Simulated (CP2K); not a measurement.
# GFN0-xTB run of CHClF2 (difluorochloromethane)

Aim: the energy change on altering one bond length of CHClF2 (difluorochloromethane) at GFN0-xTB, from 2 runs. 

Program for the calculation: CP2K 2026.2.

4 further runs of the same task are left out: 1 that didn't finish, 3 set aside as unsound or not needed.

## Step 1: The system as given

CHClF2: 5 atoms, total charge 0, spin state singlet. As SMILES, `FC(F)Cl`. Geometry: relaxed at PBE0-D4/def2-TZVP.

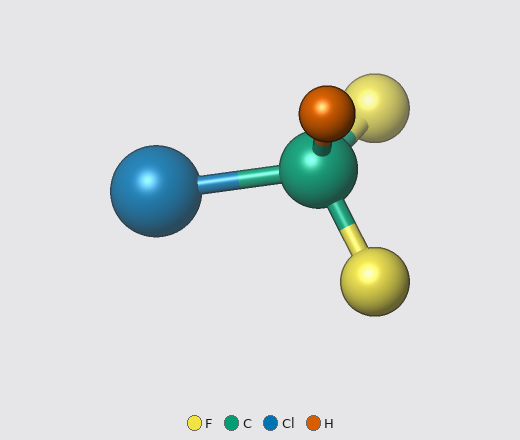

Viewed from a chosen angle; fluorine yellow, carbon teal, chlorine blue, hydrogen orange.

## Step 2: Energy and gradient at GFN0-xTB

The input, molecule.pdb:

```
HETATM    1 F    MOL A   1       0.039  -0.568   1.222  1.00  0.00           F
HETATM    2 C    MOL A   1       0.109   0.024   0.028  1.00  0.00           C
HETATM    3 F    MOL A   1       0.844  -0.746  -0.777  1.00  0.00           F
HETATM    4 Cl   MOL A   1      -1.511   0.209  -0.641  1.00  0.00          CL
HETATM    5 H    MOL A   1       0.569   1.008   0.126  1.00  0.00           H
END
```

The input, calc.inp:

```
&GLOBAL
  PROJECT calc
  RUN_TYPE ENERGY_FORCE
  PRINT_LEVEL MEDIUM
&END GLOBAL

&FORCE_EVAL
  METHOD Quickstep
  &DFT
    &QS
      METHOD XTB
      EPS_DEFAULT 1.0E-10
      &XTB
        GFN_TYPE 0
        CHECK_ATOMIC_CHARGES F
      &END XTB
    &END QS
    &POISSON
      PERIODIC NONE
      POISSON_SOLVER ANALYTIC
    &END POISSON
    &SCF
      SCF_GUESS ATOMIC
      EPS_SCF 1.0E-06
      MAX_SCF 150
      ADDED_MOS 4
      &DIAGONALIZATION
        ALGORITHM STANDARD
      &END DIAGONALIZATION
      &MIXING
        METHOD DIRECT_P_MIXING
        ALPHA 0.4
      &END MIXING
      &SMEAR ON
        METHOD FERMI_DIRAC
        ELECTRONIC_TEMPERATURE [K] 300
      &END SMEAR
    &END SCF
    &PRINT
      &MOMENTS
        PERIODIC F
        REFERENCE COM
        MAX_MOMENT 1
      &END MOMENTS
      &MO ON
        ENERGIES T
        OCCUPATION_NUMBERS T
        NDIGITS 6
        &EACH
          QS_SCF 0
        &END EACH
        ADD_LAST NUMERIC
      &END MO
      &HIRSHFELD OFF
      &END HIRSHFELD
    &END PRINT
  &END DFT
  &SUBSYS
    &CELL
      ABC 18.4 17.8 18
      PERIODIC NONE
    &END CELL
    &TOPOLOGY
      COORD_FILE_NAME molecule.pdb
      COORD_FILE_FORMAT PDB
      CONN_FILE_FORMAT OFF
      &CENTER_COORDINATES
      &END CENTER_COORDINATES
    &END TOPOLOGY
  &END SUBSYS
  &PRINT
    &FORCES ON
    &END FORCES
  &END PRINT
&END FORCE_EVAL
```

Started as:

```bash
$ OMP_NUM_THREADS=1 cp2k.psmp calc.inp > calc.out
```

The log of the run (excerpt; [...] marks lines left out):

```text
CP2K| version string:                                       CP2K version 2026.2
[...]
 GLOBAL| Method name                                                        CP2K
[...]
 GLOBAL| Run type                                                   ENERGY_FORCE
[...]
                             - Atoms:                                          5
[...]
                             - Spherical basis functions:                     23
[...]
 Number of electrons:                                                         26
[...]
  Fermi energy:                                                -0.24308420491086
[...]
 TB_DIPOLE| Moment [Debye]          1.20815259       1.23014952       0.37735850
 TB_DIPOLE| Derivative [a.u.]       0.00000000       0.00000000       0.00000000
[...]
 ENERGY| Total FORCE_EVAL ( QS ) energy [hartree]            -14.682122700811957
 FORCES| Atomic forces [hartree/bohr]
 FORCES|   Atom     x               y               z               |f|
 FORCES|      1  1.75069652E-03 -5.62242571E-03  6.04960864E-03   8.44241518E-03
 FORCES|      2 -1.30635624E-03  1.71738616E-02 -2.06297882E-03   1.73465839E-02
 FORCES|      3  5.07807422E-03 -6.29824241E-03 -2.19372071E-03   8.38254770E-03
 FORCES|      4 -7.56760341E-03 -1.11444093E-03 -2.94530414E-03   8.19667106E-03
 FORCES|      5  2.04518890E-03 -4.13875256E-03  1.15239503E-03   4.75815980E-03
 FORCES| Sum    -1.69135539E-17  1.21430643E-16 -8.39172482E-17
 FORCES| Total atomic force                                       1.48571781E-16
[...]
```

Wall time 0.82 s (1 thread of Intel Xeon Platinum 8488C (Sapphire Rapids), shared host); peak memory 0.19 GiB.

## Step 3: The distorted shape, same level

molecule.pdb: that of step 2 with these lines changed.

```diff
@@ -1,2 +1,2 @@
-HETATM    1 F    MOL A   1       0.039  -0.568   1.222  1.00  0.00           F
+HETATM    1 F    MOL A   1       0.014  -0.775   1.640  1.00  0.00           F
 HETATM    2 C    MOL A   1       0.109   0.024   0.028  1.00  0.00           C
```

The input, qs.inp:

```
&GLOBAL
   PROJECT_NAME qs
   RUN_TYPE ENERGY_FORCE
   PRINT_LEVEL MEDIUM
&END GLOBAL

&FORCE_EVAL
   METHOD QUICKSTEP
   &DFT
      CHARGE 0
      MULTIPLICITY 1
      &QS
         METHOD XTB
         EPS_DEFAULT 1.0E-10
         &XTB
            GFN_TYPE 0
            CHECK_ATOMIC_CHARGES F
         &END XTB
      &END QS
      &POISSON
         PERIODIC NONE
         POISSON_SOLVER ANALYTIC
      &END POISSON
      &SCF
         SCF_GUESS ATOMIC
         EPS_SCF 1.0E-06
         MAX_SCF 150
         ADDED_MOS 4
         &DIAGONALIZATION
            ALGORITHM STANDARD
         &END DIAGONALIZATION
         &MIXING
            METHOD DIRECT_P_MIXING
            ALPHA 0.4
         &END MIXING
         &SMEAR ON
            METHOD FERMI_DIRAC
            ELECTRONIC_TEMPERATURE [K] 300
         &END SMEAR
      &END SCF
      ! extra output
      &PRINT
         &MOMENTS
            PERIODIC F
            REFERENCE COM
            MAX_MOMENT 1
         &END MOMENTS
         &MO ON
            ENERGIES T
            OCCUPATION_NUMBERS T
            NDIGITS 6
            &EACH
               QS_SCF 0
            &END EACH
            ADD_LAST NUMERIC
         &END MO
         &HIRSHFELD OFF
         &END HIRSHFELD
      &END PRINT
   &END DFT
   &SUBSYS
      ! box in angstrom
      &CELL
         ABC [angstrom] 18.4 17.8 18.4
         PERIODIC NONE
      &END CELL
      &TOPOLOGY
         COORD_FILE_NAME molecule.pdb
         COORD_FILE_FORMAT PDB
         CONN_FILE_FORMAT OFF
         &CENTER_COORDINATES
         &END CENTER_COORDINATES
      &END TOPOLOGY
   &END SUBSYS
   ! extra output
   &PRINT
      &FORCES ON
      &END FORCES
   &END PRINT
&END FORCE_EVAL
```

Started as:

```bash
$ OMP_NUM_THREADS=1 cp2k.psmp -i qs.inp > qs.out 2>&1
```

The log of the run (excerpt; [...] marks lines left out):

```text
CP2K| version string:                                       CP2K version 2026.2
[...]
 GLOBAL| Method name                                                        CP2K
[...]
 GLOBAL| Run type                                                   ENERGY_FORCE
[...]
                             - Atoms:                                          5
[...]
                             - Spherical basis functions:                     23
[...]
 Number of electrons:                                                         26
[...]
  Fermi energy:                                                -0.33435869980549
[...]
 TB_DIPOLE| Moment [Debye]          0.96806139       2.42515639      -3.73255566
 TB_DIPOLE| Derivative [a.u.]       0.00000000       0.00000000       0.00000000
[...]
 ENERGY| Total FORCE_EVAL ( QS ) energy [hartree]            -14.631681339021590
 FORCES| Atomic forces [hartree/bohr]
 FORCES|   Atom     x               y               z               |f|
 FORCES|      1  2.87405020E-03  1.28701058E-02 -2.70528286E-02   3.00957692E-02
 FORCES|      2 -5.23026331E-03 -4.14957664E-03 -4.45175301E-02   4.50153876E-02
 FORCES|      3 -1.88988005E-02  1.34597384E-02  3.56498409E-02   4.25351663E-02
 FORCES|      4  2.00325973E-02 -8.98907396E-03  1.86209603E-02   2.87897303E-02
 FORCES|      5  1.22241627E-03 -1.31911936E-02  1.72995574E-02   2.17893685E-02
 FORCES| Sum    -7.80625564E-18 -2.94902991E-17 -1.07552856E-16
 FORCES| Total atomic force                                       1.11795492E-16
[...]
```

It took 0.84 s on 1 thread of Intel Xeon Platinum 8488C (Sapphire Rapids), shared host; peak memory 0.19 GiB.

## Step 4: Results

At GFN0-xTB:

| quantity | value |
| --- | --- |
| first shape: total energy | -14.68212 Eh |
| first shape: dipole moment (from atomic charges alone) | 1.77 D |
| first shape: HOMO energy | -11.61 eV |
| first shape: LUMO energy | -5.72 eV |
| first shape: HOMO–LUMO gap | 5.89 eV |
| first shape: dispersion energy | -2.26 kJ/mol |
| first shape: largest force on an atom | 0.892 eV/Å |
| distorted shape: total energy | -14.63168 Eh |
| distorted shape: dipole moment (from atomic charges alone) | 4.56 D |
| distorted shape: HOMO energy | -11.76 eV |
| distorted shape: LUMO energy | -8.20 eV |
| distorted shape: HOMO–LUMO gap | 3.55 eV |
| distorted shape: dispersion energy | -2.21 kJ/mol |
| distorted shape: largest force on an atom | 2.315 eV/Å |
| energy change with the F1–C2 bond stretched from 1.335 to 1.802 Å | 1.373 eV |

In words: With the F1–C2 bond stretched from 1.335 to 1.802 Å the energy rises by 1.37 eV (32 kcal/mol). The first shape isn't relaxed at this level, so the change isn't measured from a minimum. The largest force (first shape) is 0.89 eV/Å: the shape isn't a stationary point for this species at this level. The dipole (first shape) comes from point charges on the atoms alone, without atomic dipoles, so it is partial. The dipole (distorted shape) comes from point charges on the atoms alone, without atomic dipoles, so it is partial.
